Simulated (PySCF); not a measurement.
Single-point calculation, with input and output: CuH₂ (charge −1)

- system: CuH₂, charge −1
- method: QCISD(T)/STO-6G, RHF (PySCF 2.14.0)

A bond length was changed on purpose from its optimised value. The run did not end well.

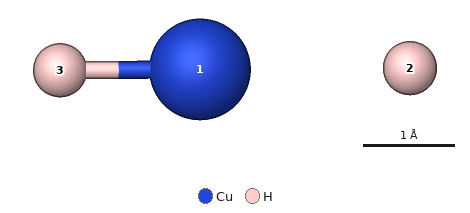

Fig. 1: The input geometry (ball-and-stick view, seen on its broad side; atoms are numbered from 1 in the order of the input). Sticks mark near contacts.

What the run reported:

```json
{"quantity": "outcome", "value": "not converged"}
{"quantity": "total energy", "value": "−1631.339259 hartree"}
{"quantity": "SCF energy", "value": "−1631.184226 hartree"}
{"quantity": "correlation energy", "value": "−0.155032 hartree"}
{"quantity": "(T) correction", "value": "−0.011056 hartree"}
{"quantity": "basis functions", "value": "20"}
{"quantity": "T1 diagnostic", "value": "0.059"}
{"quantity": "HOMO of the SCF reference", "value": "4.59 eV"}
{"quantity": "LUMO of the SCF reference", "value": "10.93 eV"}
{"quantity": "hardware", "value": "1 thread of Intel Xeon @ 2.90GHz (Ice Lake), 16 GiB of memory available, shared host"}
{"quantity": "wall time", "value": "1.5 s"}
{"quantity": "peak memory", "value": "0.12 GiB"}
```

The run did not converge. Its last values are not results. The record of the run, not the program, notes: dipole of an ion depends on the origin; large T1 diagnostic.

Input (input.py):
```python
from pyscf import gto, scf, cc

mol = gto.M(
    atom='''
Cu     0.017057     0.020742    -1.467106
H     -0.033202    -0.040969     2.934102
H      0.049654     0.061371    -4.401246
''',
    spin=0,
    basis='sto-6g',
    charge=-1,
    unit='bohr',
    verbose=3,
    max_memory=1860,
)

mf = scf.RHF(mol)
mf.conv_tol = 1e-10
mf.kernel()
if not mf.converged:
    mf = mf.newton().run(mf.mo_coeff, mf.mo_occ)

mycc = cc.QCISD(mf, frozen=5)
mycc.kernel()
e_t = mycc.qcisd_t()
energy = mycc.e_tot + e_t
print('Final energy', energy)
```

Command:
```bash
OMP_NUM_THREADS=1 python input.py
```

The program's output:
```
SCF not converged.
SCF energy = -1631.18422630714
converged SCF energy = -1631.18422630415
QCISD not converged
E(QCISD) = -1631.328202850334  E_corr = -0.1439765461867121
QCISD(T) correction = -0.0110557055332872
Final energy -1631.3392585558674
```
